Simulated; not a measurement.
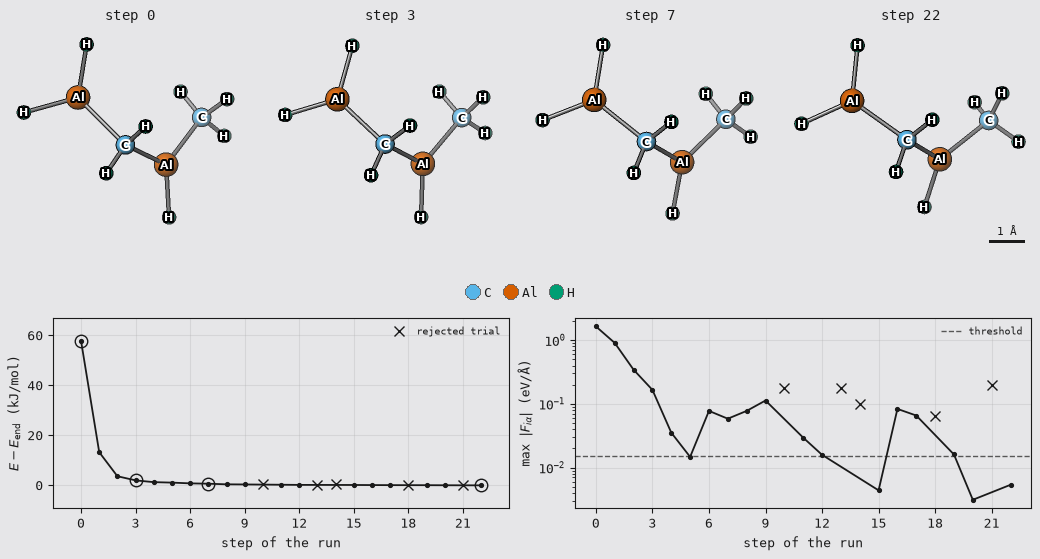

Frames of a relaxation of C2H8Al2, marked on the history of the run. Style: ball-and-stick. Shown at a tilt.

The run was meant to prepare an end point of a later path (inversion) calculation, from a guessed geometry; whether the relaxed structure still is that end point isn't judged here.

The calculation used RKS PBE-D4/def2-SVP. Set-up: no spin polarisation; force threshold 0.015 eV/Å; at most 40 steps.

### What happens along the run?

The atom that moves furthest after the best rigid fit is an H atom (0.90 Å). Largest moves by element: H 0.90 Å, Al 0.47 Å, C 0.22 Å. Some distances before and after: Al–C 2.030 → 1.949 Å, C–H 1.166 → 1.111 Å, Al–H 1.560 → 1.607 Å, C–H 1.068 → 1.113 Å. Bond angles that change, for instance: H–Al–H 111.6° → 119.6°, Al–C–Al 111.2° → 117.3°, C–Al–H 114.8° → 120.5°. Among other motions, groups turn about Al–C by about 45°, Al–C by about 30°. The energy falls by 57.8 kJ/mol in 17 accepted moves (22 points after the start). The largest force component goes from 1.6 to 0.0054 eV/Å. The line search rejected the trial steps at points 10, 13, 14, 18, 21 of the run, counted from 0. The forces were under the threshold at step 5 (counted from 0), but the run went on from there. From step 0 to 3: H atoms move most (0.28 Å), energy −55.8 kJ/mol. From step 3 to 7: an H atom moves most (0.32 Å), energy −1.33 kJ/mol. From step 7 to 22: an H atom moves most (0.46 Å), energy −0.66 kJ/mol.

```tsv
step	E − E(0), kJ/mol	largest force component, eV/Å	note
0	0.00	1.6449	
1	-44.56	0.9059	
2	-54.18	0.3440	
3	-55.84	0.1659	
4	-56.54	0.0353	
5	-56.73	0.0147	
6	-57.03	0.0776	
7	-57.17	0.0585	
8	-57.41	0.0776	
9	-57.46	0.1130	
10	-57.36	0.1780	rejected
11	-57.58	0.0295	
12	-57.64	0.0159	
13	-57.62	0.1749	rejected
14	-57.35	0.0987	rejected
15	-57.68	0.0044	
16	-57.71	0.0834	
17	-57.74	0.0656	
18	-57.74	0.0656	rejected
19	-57.76	0.0161	
20	-57.79	0.0031	
21	-57.70	0.1997	rejected
22	-57.83	0.0054
```

Run time: the PBE-D4/def2-SVP relaxation behind this (12 atoms in its input) took 33 s of wall time on 2 threads of Intel Xeon Platinum 8488C (Sapphire Rapids), with a peak memory of 0.15 GiB. The command was `dft run input.yaml --threads 2 --pin off --max-ram 3072MiB --backend cpu --events-out ev --progress --plain --runs-dir out`. The host was shared, and the program was a development build.
